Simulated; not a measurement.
# armchair GaN nanoribbon (N = 3, H edges): bands under strain, part 2 of 3

What gap, if any, does the armchair GaN nanoribbon (N = 3, H edges) have, and how does it change under strain?

DFT PBE, plane waves, PAW; relaxation of a wire's period (the session's first sound run).

So far. Step 2 (Relaxing the period): The cell's length comes to 5.595 Å with spin left out.

**3. Bands of the perfect wire**

This step: DFT PBE, plane waves, PAW; bands of a perfect wire.

At the relaxed period the bands are computed along the axis; those that cross an energy going forward count the channels that a perfect wire would open there.

Contents of input.yaml:

```yaml
crystal:
  lattice:
    - [12.854, 0.0, 0.0]
    - [0.0, 7.0, 0.0]
    - [0.0, 0.0, 5.5948109385]
  atoms:
    - { symbol: Ga, position: [0.373814933, 0.5, 0.001167779] }
    - { symbol: Ga, position: [0.626210875, 0.5, 0.001167779] }
    - { symbol: "N", position: [0.380439391, 0.5, 0.328565232] }
    - { symbol: "N", position: [0.619586417, 0.5, 0.328565232] }
    - { symbol: H, position: [0.31149599, 0.5, 0.418013336] }
    - { symbol: H, position: [0.688529817, 0.5, 0.418013336] }
    - { symbol: Ga, position: [0.500012904, 0.5, 0.509827409] }
    - { symbol: "N", position: [0.500012904, 0.5, 0.840742552] }
    - { symbol: H, position: [0.268377721, 0.5, 0.864356058] }
    - { symbol: H, position: [0.731648087, 0.5, 0.864356058] }
kpoints:
  mp_grid: { grid: [1, 1, 15] }
  band_path: { path: ["Γ", Z], npoints: 90 }
scf:
  occupations: { method: fermi_dirac, width: 0.05 }
hamiltonian:
  xc: pbe
output:
  dos: { e_range: [-5, 4] }
  write_potential: true
  write_density: true
  volumetric_format: npy
```

Run with:

```console
dft run input.yaml --threads 4 --pin off --max-ram 16384MiB --backend cpu --events-out ev --progress --plain --runs-dir out
```

Numbers of over 12 decimals in the logs are rounded to 6 here.

The program printed:

```text
[...]
Crystal: 10 atoms, lattice volume = 503.410 Å³
Basis set: ecut = 420 eV, 9851 PW (Γ)
Bands: 39, of which v1, the nominal top of the filled ones, is band 29 counted from 1 (28 counted from 0)
Symmetry: 4 space group operations
[...]
k-points: 8 of 15 (time reversal used)
[...]
SCF iter   1: F=—  HF=-12564.958985 eV  |F-HF|=—  |Δ(HF+E_count)|=         —  Δρ=1.77e-3  dr2=1.22e-2  ethr=1.77e-3  ⟨swp⟩=7.9  Hψ=1608  notcnv=0  defer=4
[...]
SCF iter   8: F=-12564.970697 eV  HF=-12564.970697 eV  |F-HF|=3.50e-8  |Δ(HF+E_count)|=   1.83e-7  Δρ=1.82e-6  dr2=1.29e-8  ethr=1.72e-10  ⟨swp⟩=11.8  Hψ=1173  notcnv=0
SCF 1 converged in 8 iterations: F = -12564.970697 eV  dr2 = 1.29e-8
[...]
NSCF: frozen V_eff on 91 k-points
WARN: The output density's exchange-correlation potential varies sharply where the density is thin. Do not read a vacuum level from v_tot or v_xc, or from such a field of the output density. On a cell that repeats whose density bears no net charge and no dipole along the vacuum's axis use v_es (v_loc + v_h of the components); under efield.dipole_correction with no amplitude use v_es + v_field, which holds any externa [...]
SCF converged after 8 iterations
Free energy (F): -12564.970697 eV
[...]
Internal energy: -12564.970697 eV  (E = F + TS)
E sigma→0 (E₀):  -12564.970697 eV
Fermi energy:    -1.508546 eV
[...]
--- Band table (eV; the first three rows and the last of 8) ---
  k-point 0: bands = [... 25 lower, -4.5053, -4.4197, -3.6843, -3.3130, 0.3226, 1.2764, 1.3256, 1.3266, ... 6 higher]
  k-point 1: bands = [... 25 lower, -4.5167, -4.4339, -3.6813, -3.3401, 0.3299, 1.2626, 1.3389, 1.3431, ... 6 higher]
  k-point 2: bands = [... 25 lower, -4.5569, -4.4750, -3.6729, -3.4188, 0.3555, 1.2239, 1.3741, 1.3936, ... 6 higher]
  k-point 7: bands = [... 25 lower, -4.8465, -4.4502, -4.2418, -3.6145, 0.9705, 0.9955, 1.3944, 1.4266, ... 6 higher]
```

Elapsed: 42 s, on 4 threads of Arm Neoverse N1, shared host; peak memory 1.3 GiB.

This step gave:

| Property | Result |
| --- | --- |
| band gap | 3.636 eV |

Electronic bands along the path, in eV, zero at the Fermi level:

```tsv
point	band 26	band 27	band 28	band 29	band 30	band 31	band 32	band 33
Γ	-3.00	-2.91	-2.18	-1.80	1.83	2.78	2.83	2.84
Z	-3.35	-2.89	-2.79	-2.11	2.48	2.54	2.87	2.92
```

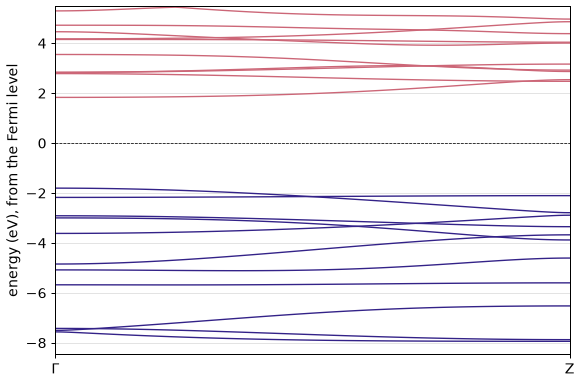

Electronic bands along the path; lines of filled and empty bands in two colours.

The gap is 3.64 eV, with spin left out.

On this path the gap is direct, 3.64 eV, with the valence top at Γ and the conduction bottom at Γ.

**4. Strain along the wire, period over the relaxed period 0.96, k-mesh 1×1×12**

This step: DFT PBE, plane waves, PAW; relaxation at a fixed period.

The period is set to 0.96 times the relaxed one and the atoms relax within it: strain changes bond lengths and angles, which shifts the bands against each other. Against the first PBE run of this kind, the mesh along the wire has 12 points against 15.

The cell differs from the one that the last finished run ended in (c 5.595 → 5.371 Å).

input.yaml: that of step 3 with these lines changed.

```diff
@@ -4,3 +4,3 @@
     - [0.0, 7.0, 0.0]
-    - [0.0, 0.0, 5.5948109385]
+    - [0.0, 0.0, 5.371018501]
   atoms:
@@ -17,3 +17,3 @@
 kpoints:
-  mp_grid: { grid: [1, 1, 15] }
+  mp_grid: { grid: [1, 1, 12] }
   band_path: { path: ["Γ", Z], npoints: 90 }
@@ -23,6 +23,6 @@
   xc: pbe
+relax:
+  max_steps: 40
+  f_tol: 0.02
 output:
-  dos: { e_range: [-5, 4] }
-  write_potential: true
-  write_density: true
-  volumetric_format: npy
+  stress: true
```

The program printed:

```text
Warning: output.stress: scf.convergence.dr2_threshold = 1e-7 eV (the SCF's general default) is looser than the 1e-9 eV advised for a printed stress (1e-10 eV for each atom of the cell: 10). What an SCF threshold leaves in a stress goes as its square root, and in the free energy as the threshold itself, and one threshold admits the most on a small cell: [figures from the program's tests cut] Every solve of this run an [...]
[...]
Crystal: 10 atoms, lattice volume = 483.274 Å³
Basis set: ecut = 420 eV, 9425 PW (Γ), exchange–correlation on 180×96×72 points (8 copies of the dense FFT grid, shifted against one another)
Bands: 39, of which v1, the nominal top of the filled ones, is band 29 counted from 1 (28 counted from 0)
Symmetry: 4 space group operations
[...]
k-points: 7 of 12 (time reversal used)
[...]
SCF iter   1: F=—  HF=-12564.709062 eV  |F-HF|=—  |Δ(HF+E_count)|=         —  Δρ=1.75e-3  dr2=1.14e-2  ethr=1.77e-3  ⟨swp⟩=8.4  Hψ=1425  notcnv=0  defer=4
[...]
SCF iter   6: F=-12564.722205 eV  HF=-12564.722206 eV  |F-HF|=1.38e-7  |Δ(HF+E_count)|=   3.55e-6  Δρ=1.39e-5  dr2=1.05e-6  ethr=1.57e-8  ⟨swp⟩=2.9  Hψ=1009  notcnv=0
SCF 1 converged in 6 iterations: F = -12564.722205 eV  dr2 = 1.05e-6
[...]
relax step   1: F+E_penalty+E_count = -12564.72220545 eV  Δ(F+E_penalty+E_count) = +0.000e0 eV  max|allowed force component| = 1.299e0 eV/Å  Δτ_max = 0.0000 Å  (6 SCF iters, dr2 threshold 1.00e-5 eV, accepted)
[...]
SCF iter   5: F=-12564.840038 eV  HF=-12564.840063 eV  |F-HF|=2.48e-5  |Δ(HF+E_count)|=   1.66e-5  Δρ=7.21e-5  dr2=2.80e-5  ethr=1.25e-7  ⟨swp⟩=5.0  Hψ=920  notcnv=0
SCF 2 converged in 5 iterations: F = -12564.840038 eV  dr2 = 2.80e-5
relax step   2: F+E_penalty+E_count = -12564.84003811 eV  Δ(F+E_penalty+E_count) = -1.178e-1 eV  max|allowed force component| = 6.500e-1 eV/Å  Δτ_max = 0.0570 Å  (5 SCF iters, dr2 threshold 1.00e-4 eV, accepted)
SCF iter   1: F=—  HF=-12564.892559 eV  |F-HF|=—  |Δ(HF+E_count)|=         —  Δρ=3.41e-3  dr2=3.63e-2  ethr=7.35e-4  ⟨swp⟩=4.0  Hψ=759  notcnv=0  defer=23
[...]
SCF iter   5: F=-12564.883977 eV  HF=-12564.883998 eV  |F-HF|=2.06e-5  |Δ(HF+E_count)|=   1.75e-5  Δρ=6.42e-5  dr2=2.11e-5  ethr=4.55e-8  ⟨swp⟩=5.0  Hψ=965  notcnv=0
SCF 3 converged in 5 iterations: F = -12564.883977 eV  dr2 = 2.11e-5
relax step   3: F+E_penalty+E_count = -12564.88397714 eV  Δ(F+E_penalty+E_count) = -4.394e-2 eV  max|allowed force component| = 1.194e-1 eV/Å  Δτ_max = 0.0503 Å  (5 SCF iters, dr2 threshold 2.64e-5 eV, accepted)
[...]
relax step   4: F+E_penalty+E_count = -12564.88494640 eV  Δ(F+E_penalty+E_count) = -9.693e-4 eV  max|allowed force component| = 1.192e-1 eV/Å  Δτ_max = 0.0148 Å  (5 SCF iters, dr2 threshold 8.92e-7 eV, accepted)
[...]
relax step   5: F+E_penalty+E_count = -12564.88558938 eV  Δ(F+E_penalty+E_count) = -6.430e-4 eV  max|allowed force component| = 2.273e-2 eV/Å  Δτ_max = 0.0070 Å  (5 SCF iters, dr2 threshold 8.88e-7 eV, accepted)
SCF iter   1: F=—  HF=-12564.885668 eV  |F-HF|=—  |Δ(HF+E_count)|=         —  Δρ=1.06e-4  dr2=6.00e-5  ethr=5.54e-7  ⟨swp⟩=2.0  Hψ=588  notcnv=0  defer=23
[...]
SCF iter   5: F=-12564.885626 eV  HF=-12564.885626 eV  |F-HF|=1.09e-8  |Δ(HF+E_count)|=   7.77e-9  Δρ=2.16e-6  dr2=1.67e-8  ethr=1.72e-10  ⟨swp⟩=5.0  Hψ=872  notcnv=0
SCF 6 converged in 5 iterations: F = -12564.885626 eV  dr2 = 1.67e-8
relax step   6: F+E_penalty+E_count = -12564.88562588 eV  Δ(F+E_penalty+E_count) = -3.650e-5 eV  max|allowed force component| = 5.133e-3 eV/Å  Δτ_max = 0.0013 Å  (5 SCF iters, accepted)
[...]
the band table was solved once a step of the walk had ended and its energy, with any forces and stress, was formed, with the checks that follow a solve (1475 applications of the Hamiltonian). They found nothing against the state; the energy, forces and stress were not computed again (output.eigenvalues in the input reference)
[...]
SCF converged after 5 iterations
Free energy (F): -12564.885626 eV
[...]
Internal energy: -12564.885626 eV  (E = F + TS)
E sigma→0 (E₀):  -12564.885626 eV
Fermi energy:    -1.323347 eV
[...]
--- Forces (eV/Å), atoms counted from 1 ---
  atom   1  Ga    -0.00022444     0.00000000    -0.00063123
  atom   2  Ga     0.00022444    -0.00000000    -0.00063123
  atom   3  N     -0.00362743     0.00000000    -0.00125964
  atom   4  N      0.00362743    -0.00000000    -0.00125964
  atom   5  H     -0.00138103     0.00000000     0.00059567
  atom   6  H      0.00138103    -0.00000000     0.00059567
  atom   7  Ga    -0.00000000     0.00000000     0.00513456
  atom   8  N     -0.00000000    -0.00000000    -0.00421150
  atom   9  H      0.00039468    -0.00000000     0.00084227
  atom  10  H     -0.00039468     0.00000000     0.00084227
  max |Σ_I F_I| component: 1.72e-5 eV/Å
--- Stress (GPa, compression-positive) ---
        0.008418      -0.000000      -0.000000
       -0.000000       0.136763      -0.000000
       -0.000000      -0.000000       1.367670
  P = ⅓ Tr σ = 0.5043 GPa (5.043 kbar)
--- Band table (eV; the first three rows and the last of 7) ---
  k-point 0: bands = [... 25 lower, -4.3924, -4.2816, -3.6521, -3.1419, 0.5283, 1.3629, 1.3942, 1.5604, ... 6 higher]
  k-point 1: bands = [... 25 lower, -4.4207, -4.2821, -3.6457, -3.1856, 0.5368, 1.3670, 1.3934, 1.5696, ... 6 higher]
  k-point 2: bands = [... 25 lower, -4.4985, -4.3074, -3.6279, -3.3106, 0.5714, 1.2932, 1.4795, 1.5982, ... 6 higher]
  k-point 6: bands = [... 25 lower, -4.8280, -4.2880, -4.1889, -3.5519, 0.9989, 1.1884, 1.5478, 1.6294, ... 6 higher]
--- Relaxed structure (6 steps of the walk, 6 accepted, 0 SCFs on fresh bases) ---
  F+E_penalty+E_count = -12564.88562588 eV   max|allowed force component| = 5.133e-3 eV/Å
  atoms:
    - { symbol: Ga, position: [0.370498, 0.500000, -0.004378] }
    - { symbol: Ga, position: [0.629528, 0.500000, -0.004378] }
    - { symbol: N, position: [0.376736, 0.500000, 0.333972] }
    - { symbol: N, position: [0.623289, 0.500000, 0.333972] }
    - { symbol: H, position: [0.310147, 0.500000, 0.436228] }
    - { symbol: H, position: [0.689879, 0.500000, 0.436228] }
    - { symbol: Ga, position: [0.5000129039, 0.500000, 0.505251] }
    - { symbol: N, position: [0.5000129039, 0.500000, 0.846922] }
    - { symbol: H, position: [0.267214, 0.500000, 0.845479] }
    - { symbol: H, position: [0.732812, 0.500000, 0.845479] }
```

The job ended after 57 s (4 threads; peak memory 1.3 GiB; 3.7 min of CPU time).

Step by step:

```tsv
step	energy less that of the first step (eV)	largest force component (eV/Å)
1	0.0000	1.2986
2	-0.1178	0.6500
3	-0.1618	0.1194
4	-0.1627	0.1192
5	-0.1634	0.0227
6	-0.1634	0.0051
```

The run keeps the 4 symmetry operations that it works with, so distortions that break them were not tested.

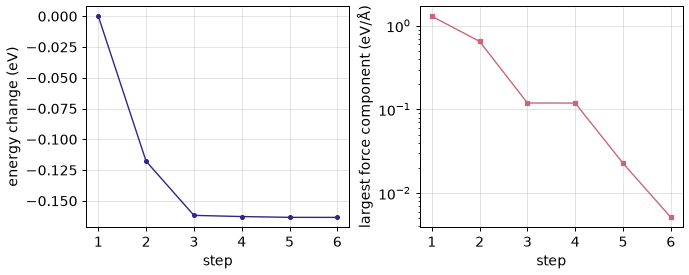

Energy and largest force along the relaxation.

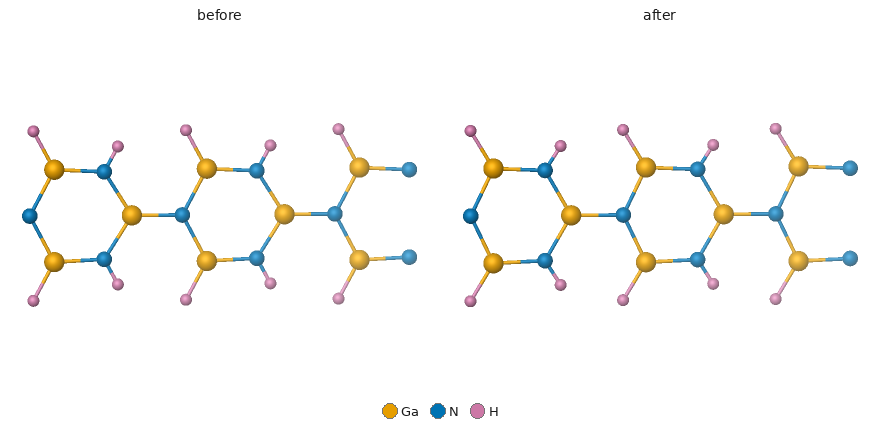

Before and after, at one scale.

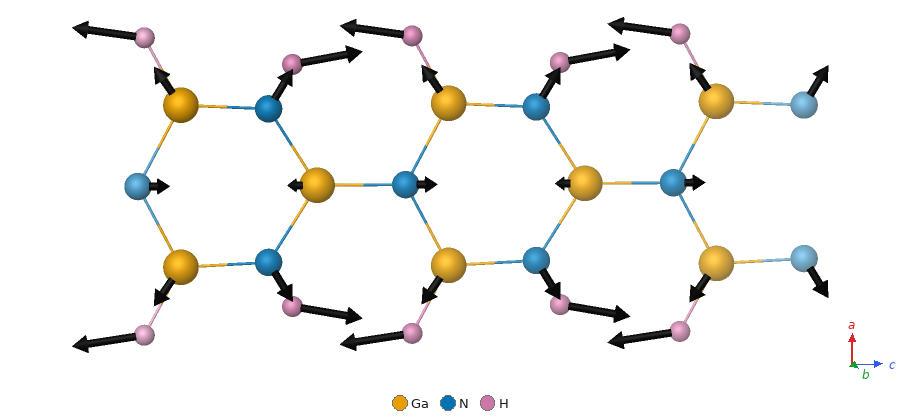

Displacements in the relaxation, exaggerated; the longest in the cell stands for 0.10 Å. 1×1×2 cells are drawn. Some periodic images of atoms are drawn too.

The atoms that moved most (Å):

```tsv
atom	dx	dy	dz	length
H9	-0.015	0.000	-0.101	0.102
H10	0.015	0.000	-0.101	0.102
H6	0.017	0.000	0.098	0.099
H5	-0.017	0.000	0.098	0.099
N3	-0.048	0.000	0.029	0.056
N4	0.048	0.000	0.029	0.056
Ga1	-0.043	0.000	-0.030	0.052
Ga2	0.043	0.000	-0.030	0.052
```

The relaxed structure:

```xyz
10
Lattice="12.8540 0.0000 0.0000 0.0000 7.0000 0.0000 0.0000 0.0000 5.3710" Properties=species:S:1:pos:R:3
Ga    4.7624    3.5000   -0.0235
Ga    8.0920    3.5000   -0.0235
N     4.8426    3.5000    1.7938
N     8.0118    3.5000    1.7938
H     3.9866    3.5000    2.3430
H     8.8677    3.5000    2.3430
Ga    6.4272    3.5000    2.7137
N     6.4272    3.5000    4.5488
H     3.4348    3.5000    4.5411
H     9.4196    3.5000    4.5411
```

This step gave:

```
band gap : 3.670 eV
```

Electronic bands along the path, in eV, zero at the Fermi level:

```tsv
point	band 26	band 27	band 28	band 29	band 30	band 31	band 32	band 33
Γ	-3.07	-2.96	-2.33	-1.82	1.85	2.69	2.72	2.88
Z	-3.50	-2.96	-2.87	-2.23	2.32	2.51	2.87	2.95
```

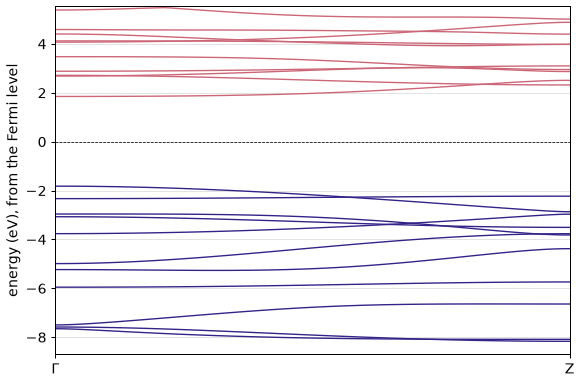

Electronic bands along the path; lines of filled and empty bands in two colours.

The gap is 3.67 eV, against 3.64 eV under PBE at the relaxed period.

**5. At a strained period, period over the relaxed period 0.98, k-mesh 1×1×11**

The period is set to 0.98 times the relaxed one and the atoms relax within it: strain changes bond lengths and angles, which shifts the bands against each other. Against the first PBE run of this kind, the mesh along the wire has 11 points against 15.

The cell differs from the one that the last finished run ended in (c 5.371 → 5.483 Å).

input.yaml: that of step 4 with these lines changed.

```diff
@@ -4,3 +4,3 @@
     - [0.0, 7.0, 0.0]
-    - [0.0, 0.0, 5.371018501]
+    - [0.0, 0.0, 5.4829147197]
   atoms:
@@ -17,3 +17,3 @@
 kpoints:
-  mp_grid: { grid: [1, 1, 12] }
+  mp_grid: { grid: [1, 1, 11] }
   band_path: { path: ["Γ", Z], npoints: 90 }
```

The program printed:

```text
[...]
Crystal: 10 atoms, lattice volume = 493.342 Å³
Basis set: ecut = 420 eV, 9635 PW (Γ), exchange–correlation on 180×96×80 points (8 copies of the dense FFT grid, shifted against one another)
Bands: 39, of which v1, the nominal top of the filled ones, is band 29 counted from 1 (28 counted from 0)
Symmetry: 4 space group operations
[...]
- { symbol: N, position: [0.378559, 0.5, 0.331253] }
    - { symbol: N, position: [0.621467, 0.5, 0.331253] }
    - { symbol: H, position: [0.310778, 0.5, 0.427131] }
    - { symbol: H, position: [0.689248, 0.5, 0.427131] }
    - { symbol: Ga, position: [0.5000129039, 0.5, 0.507722] }
    - { symbol: N, position: [0.5000129039, 0.5, 0.843722] }
    - { symbol: H, position: [0.267907, 0.5, 0.854734] }
    - { symbol: H, position: [0.732118, 0.5, 0.854734] }
[key lines of the parts left out:]
SCF converged after 5 iterations
Free energy (F): -12564.949524 eV
Fermi energy:    -1.415122 eV
P = ⅓ Tr σ = 0.2725 GPa (2.725 kbar)
```

Elapsed: 52 s, on 4 threads; peak memory 1.3 GiB.

Relaxation path:

```tsv
step	energy less that of the first step (eV)	largest force component (eV/Å)
1	0.0000	0.5673
2	-0.0276	0.2865
3	-0.0375	0.0471
4	-0.0377	0.0425
5	-0.0378	0.0046
```

The run keeps the 4 symmetry operations that it works with, so distortions that break them were not tested.

The atoms that moved most (Å):

```tsv
atom	dx	dy	dz	length
H9	-0.006	0.000	-0.053	0.053
H10	0.006	0.000	-0.053	0.053
H6	0.009	0.000	0.050	0.051
H5	-0.009	0.000	0.050	0.051
N3	-0.024	0.000	0.015	0.028
N4	0.024	0.000	0.015	0.028
Ga1	-0.021	0.000	-0.014	0.026
Ga2	0.021	0.000	-0.014	0.026
```

Final coordinates:

```cif
data_structure
_symmetry_space_group_name_H-M 'P 1'
_symmetry_Int_Tables_number 1
_cell_length_a 12.8540
_cell_length_b 7.0000
_cell_length_c 5.4829
_cell_angle_alpha 90.000
_cell_angle_beta 90.000
_cell_angle_gamma 90.000
_cell_volume 493.34
loop_
_atom_site_label
_atom_site_type_symbol
_atom_site_fract_x
_atom_site_fract_y
_atom_site_fract_z
_atom_site_occupancy
Ga1 Ga 0.37217 0.50000 0.99855 1
Ga2 Ga 0.62786 0.50000 0.99855 1
N3 N 0.37856 0.50000 0.33125 1
N4 N 0.62147 0.50000 0.33125 1
H5 H 0.31078 0.50000 0.42713 1
H6 H 0.68925 0.50000 0.42713 1
Ga7 Ga 0.50001 0.50000 0.50772 1
N8 N 0.50001 0.50000 0.84372 1
H9 H 0.26791 0.50000 0.85473 1
H10 H 0.73212 0.50000 0.85473 1
```

The gap is 3.66 eV, against 3.64 eV under PBE at the relaxed period.

**6. Strain along the wire, period over the relaxed period 1.02, k-mesh 1×1×11**

The period is set to 1.02 times the relaxed one and the atoms relax within it: strain changes bond lengths and angles, which shifts the bands against each other. Against the first PBE run of this kind, the mesh along the wire has 11 points against 15.

The cell differs from the one that the last finished run ended in (c 5.483 → 5.707 Å).

input.yaml: that of step 5 with these lines changed.

```diff
@@ -4,3 +4,3 @@
     - [0.0, 7.0, 0.0]
-    - [0.0, 0.0, 5.4829147197]
+    - [0.0, 0.0, 5.7067071573]
   atoms:
```

The program printed:

```text
[...]
Crystal: 10 atoms, lattice volume = 513.478 Å³
Basis set: ecut = 420 eV, 10043 PW (Γ), exchange–correlation on 180×96×80 points (8 copies of the dense FFT grid, shifted against one another)
Bands: 39, of which v1, the nominal top of the filled ones, is band 29 counted from 1 (28 counted from 0)
Symmetry: 4 space group operations
[...]
- { symbol: N, position: [0.382278, 0.5, 0.325694] }
    - { symbol: N, position: [0.617747, 0.5, 0.325694] }
    - { symbol: H, position: [0.312319, 0.5, 0.409510] }
    - { symbol: H, position: [0.687706, 0.5, 0.409510] }
    - { symbol: Ga, position: [0.5000129039, 0.5, 0.511224] }
    - { symbol: N, position: [0.5000129039, 0.5, 0.837646] }
    - { symbol: H, position: [0.268714, 0.5, 0.874326] }
    - { symbol: H, position: [0.731311, 0.5, 0.874326] }
[key lines of the parts left out:]
SCF converged after 5 iterations
Free energy (F): -12564.950446 eV
Fermi energy:    -1.606974 eV
P = ⅓ Tr σ = -0.1709 GPa (-1.709 kbar)
```

It took 49 s on 4 threads; peak memory 1.4 GiB.

Step by step:

```tsv
step	energy less that of the first step (eV)	largest force component (eV/Å)
1	0.0000	0.4401
2	-0.0242	0.2267
3	-0.0319	0.0268
4	-0.0319	0.0087
```

The run keeps the 4 symmetry operations that it works with, so distortions that break them were not tested.

The atoms that moved most (Å):

```tsv
atom	dx	dy	dz	length
H10	-0.004	0.000	0.057	0.057
H9	0.004	0.000	0.057	0.057
H5	0.011	0.000	-0.049	0.050
H6	-0.011	0.000	-0.049	0.050
N4	-0.024	0.000	-0.016	0.029
N3	0.024	0.000	-0.016	0.029
Ga2	-0.022	0.000	0.013	0.025
Ga1	0.022	0.000	0.013	0.025
```

The relaxed structure:

```xyz
10
Lattice="12.8540 0.0000 0.0000 0.0000 7.0000 0.0000 0.0000 0.0000 5.7067" Properties=species:S:1:pos:R:3
Ga    4.8267    3.5000    0.0195
Ga    8.0277    3.5000    0.0195
N     4.9138    3.5000    1.8586
N     7.9405    3.5000    1.8586
H     4.0146    3.5000    2.3370
H     8.8398    3.5000    2.3370
Ga    6.4272    3.5000    2.9174
N     6.4272    3.5000    4.7802
H     3.4541    3.5000    4.9895
H     9.4003    3.5000    4.9895
```

The gap is 3.59 eV, against 3.64 eV under PBE at the relaxed period.

(Continued in part 3 of 3.)

[Logs are printed without paths, hosts, clocks, repeated set-up lines and the standing remarks that a program may print on its own settings, such as how far it seeks lower states.]

[Hosts, paths, dates, database ids (printed as entryN), source tags and the programs' standing remarks are cut or masked in the printed files.]
